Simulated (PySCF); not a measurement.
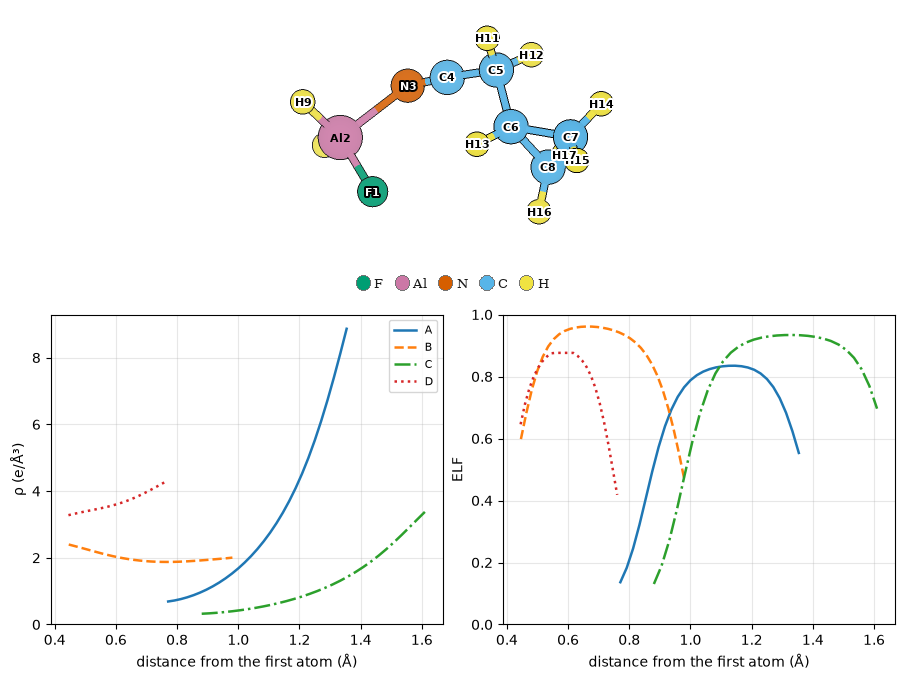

Figure. C$_{5}$H$_{9}$AlFN (SMILES [F][AlH2-][N+]#CCC1CC1). Electron density and electron localisation function along straight lines between neighbouring atoms. The curves leave out the atomic cores. The structure is drawn too.

Geometry: GFN2-xTB.

Method: PBE0/pcSseg-1, SCF density, gas phase, non-relativistic in PySCF.

Input

```
{"job": {"kind": "nmr", "xc": "PBE0", "basis": "pcSseg-1"}, "charge": 0, "multiplicity": 1}
F      2.254651     1.029830     1.381693
Al     3.386498     0.298874     0.400702
N      2.097021    -0.303342    -1.022035
C      0.999305    -0.632252    -1.089379
C     -0.379038    -0.999042    -1.115949
C     -1.094720    -0.245674    -0.001872
C     -2.573791    -0.029519    -0.109203
C     -1.633089     1.125375    -0.272972
H      3.834455    -1.103237     0.883233
H      4.361576     1.229292    -0.339059
H     -0.457689    -2.080901    -0.966457
H     -0.807865    -0.746386    -2.089676
H     -0.676688    -0.434444     0.978223
H     -3.082939    -0.402513    -0.985200
H     -3.162603    -0.094542     0.792190
H     -1.571160     1.860653     0.512819
H     -1.500923     1.539859    -1.261062
```

Command:

```sh
OMP_NUM_THREADS=1 python probes_run.py task.json out
```

Which curve belongs to which contact (Al–F, Al–N, C–C and C–N)? The first atom named is at distance zero.

Answer. Curve A: Al–F (1.67 Å): the density is about 0.82 e/Å³ at the midpoint; the ELF peaks at about 0.85 in the valence shell of F, 0.5 Å from its nucleus, and is about 0.30 at the midpoint. Curve B: C–C (1.43 Å): ρ is about 1.9 e/Å³ halfway; the ELF peaks at about 0.95 between the atoms; localised, covalent bonding. Curve C: Al–N (2.01 Å): ρ is about 0.43 e/Å³ halfway; the ELF peaks at about 0.95 in the valence shell of N, 0.7 Å from its nucleus, and is about 0.60 at the midpoint. Curve D: C–N (1.15 Å): the density is about 3.5 e/Å³ at the midpoint; the ELF peaks at about 0.90 between the atoms; a short, multiple covalent bond.

Run time: the PBE0/pcSseg-1 NMR shielding run behind this (17 atoms in its input) took 1.9 min on one thread of Intel Xeon at 2.5 GHz, with a peak memory of 0.84 GiB. The host was shared with other jobs.
